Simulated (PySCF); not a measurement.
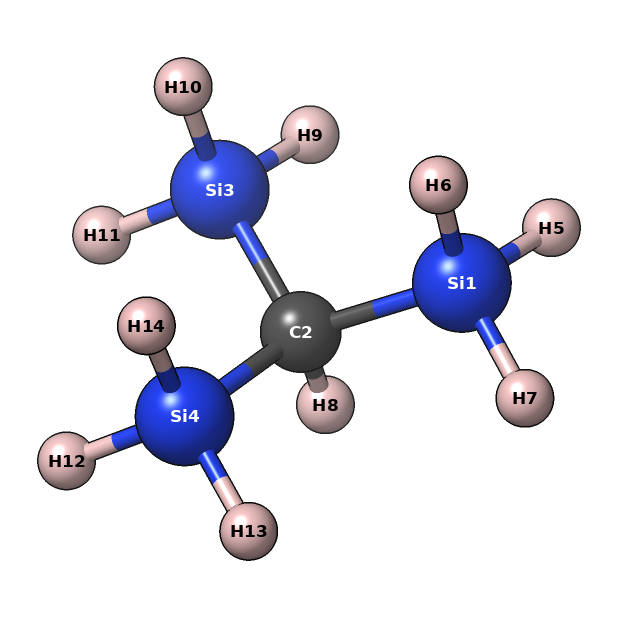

Computed geometry: GFN2-xTB optimisation. No frequency run is at hand to confirm it as a minimum. Properties computed with B3LYP/pcJ-1 indirect spin-spin coupling, non-relativistic, gas phase (PySCF 2.14.0). Isotopes: 13C, 1H, 29Si.

Give the spin–spin coupling constants of these pairs, with the number of bonds between them: Si1/C2, Si3/H8, Si1/H13, Si3/H5, Si4/H5.

```json
{"pair": "Si1, C2", "bonds apart": "1", "J (Hz)": "−35.4"}
{"pair": "Si3, H8", "bonds apart": "2", "J (Hz)": "8.7"}
{"pair": "Si1, H13", "bonds apart": "3", "J (Hz)": "−2.5"}
{"pair": "Si3, H5", "bonds apart": "3", "J (Hz)": "−2.5"}
{"pair": "Si4, H5", "bonds apart": "3", "J (Hz)": "−12.1"}
```

The geometry is semi-empirical. Around Si such bond lengths and angles can be off by a tenth of an ångström or more and by several degrees, and values that hang on the shape move with them.

The B3LYP/pcJ-1 indirect spin-spin coupling run behind this (14 atoms in its input) needed 35 s on one thread (processor not recorded).
